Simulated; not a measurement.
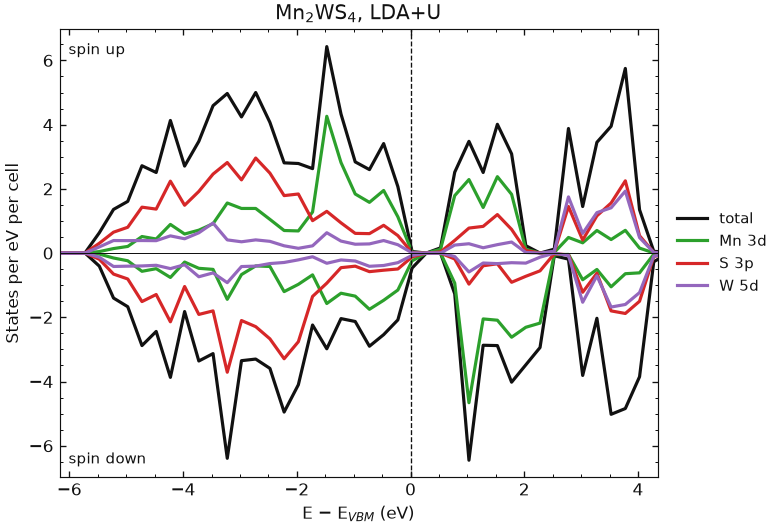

Density of states. Energies are counted from the top of the valence band. The partial curves are projected on Löwdin-orthogonalised atomic shells. Spin-down states are drawn negative.

The material is Mn2WS4, space group I-42m (No. 121), 7 atoms in the cell, cell charge +2 e.

DFT with LDA, PAW plane waves, Ueff = 3.04 eV on Mn d; Ueff = 2.46 eV on W d, spin-polarised, 5×5×5 k mesh, 420 eV cutoff, Methfessel-Paxton smearing of 0.035 eV.

**Is there a gap at the Fermi level, and how wide?**

There is a gap; over the k points computed it is 0.35 eV.

**Which states form the band edges?**

By projected weight, the top eV of the valence band is Mn 3d (60 %), S 3p (25 %) and W 5d (15 %); the bottom eV of the conduction band is Mn 3d (70 %) and S 3p (20 %). Both edges come from the same d shell, so this is a d–d gap.

**How wide is the upper valence band?**

The upper group of valence states starts about 5.5 eV under the valence-band top, with a gap beneath it; it holds about 34 electrons a cell.

**Where is the centre of the Mn 3d band?**

Over the range shown, the centre of the Mn 3d weight lies 0.4 eV below the valence-band top, and about 55 % of the shell is filled.

**What do the unequal spin channels mean for the moment?**

The two spin channels differ: the cell has a net moment of 2.0 μB, with spin up in the majority.

The run kept no symmetry, so the electronic state (orbital or magnetic order) can be less symmetric than the lattice. The structure was built from a prototype or by substitution, so it need not be a known phase. The atoms aren't at rest in this cell (largest force 0.9 eV/Å), so the relaxed material can differ. The cell carries a charge of +2 e on a uniform background. Spin-orbit coupling is left out, which matters for W.

Timing: the run behind this (7 atoms in its input) took 2.5 min (wall time) on one thread (processor not recorded). The program was a development build.
